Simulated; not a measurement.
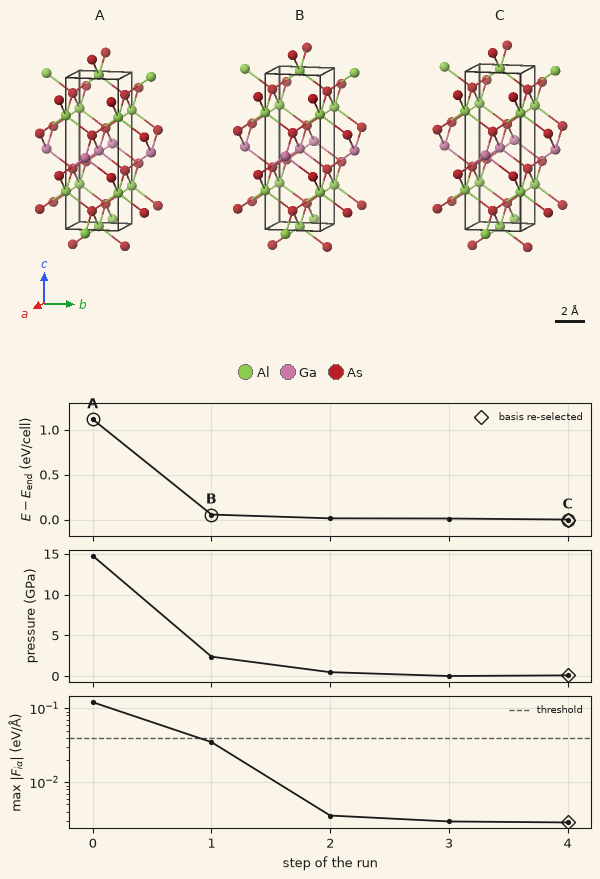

Frames of a relaxation of solid Al3GaAs4 (a generated structure, set up in P-4m2) (coarse preliminary run), marked on the history of the run. Style: ball-and-stick. Shown: the cell of the calculation, slightly off an axis.

Theory: DFT PBE, scalar-relativistic, plane waves, PAW. Settings: plane-wave cutoff 420 eV; k-point mesh 4 × 4 × 2; occupations gaussian; smearing width 0.1 eV; no spin polarisation; cell and atoms relaxed; force threshold 0.04 eV/Å; at most 70 steps.

Describe the path.

Answer. Over 3 accepted moves (4 points after the start) the energy falls by 1.116 eV per cell of the calculation. Largest force component: 0.12 eV/Å at the start, 0.0029 eV/Å at the end. Pressure: 14.77 GPa at the start and 0.10 GPa at the end. The SCF was repeated once at an unchanged geometry on a basis and grid sized afresh for the cell, which shifted the energy by 11.7 meV per cell of the calculation at most. The largest moves relative to the cell, 0.012 Å, are those of As atoms. Largest moves by element: As 0.012 Å, Al 0.003 Å. Ga stays in place. The volume changes by +17.0 %, with a = b 3.846 → 4.074 Å (+5.9 %), c 10.878 → 11.341 Å (+4.3 %). Among the contacts that change: As–Ga 2.355 → 2.489 Å, Al–As 2.355 → 2.481 Å. The space group stays P-4m2 (No. 115). The run took 52 s on 1 thread of Arm Neoverse V1, with other jobs on the host, peak memory 0.43 GiB. Energy changes below include the shifts from bases selected anew. From step 0 to 1: volume +13.2 %, energy −1.061 eV per cell of the calculation. From step 1 to 4: volume +3.4 %, energy −55.7 meV per cell of the calculation.
